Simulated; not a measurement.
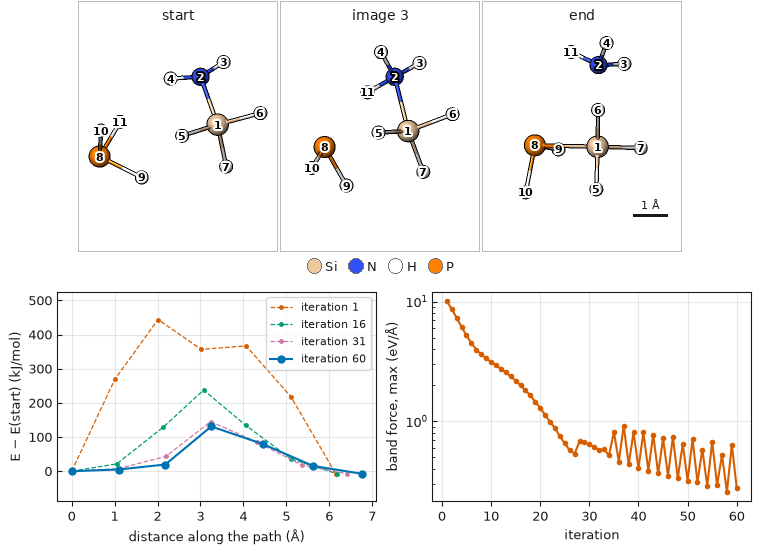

A search for the minimum-energy path of SiPNH$_{8}$, made up at the start of SiNH5 and PH3 by the nudged elastic band. Images are numbered from 0 (start) to 6 (end). The plot follows the band through its iterations. Style: ball-and-stick. Shown at a tilt.

These are results of RKS PBE-D4/6-31G* in the program, not measurements. Set-up: 5 movable images; climbing image; force threshold 0.03 eV/Å; iteration limit 60; optimiser L-BFGS; largest step 0.02 Å; starting path through a guess of the saddle point.

Q: Judge this run.

A: The result isn't final. The band hadn't converged when the run stopped after 60 iterations. The largest component of the band force went from 10 to 0.28 eV/Å. The barrier read from it is provisional, though the highest image hardly moved in the last two iterations. The step length is far from the usual. The first iteration put the highest image at 444.2 kJ/mol. Forward barrier 131.1 kJ/mol, backward barrier 138.3 kJ/mol, with image 3 at the top; the reaction energy is −7.2 kJ/mol.

Limits of the set-up: the start holds two separate molecules, 2.5 Å apart at their closest, whose relative position is a soft coordinate.

The run took 5.3 min on 1 thread of Intel(R) Xeon(R) 6975P-C (Granite Rapids) (shared host), peak memory 0.13 GiB.
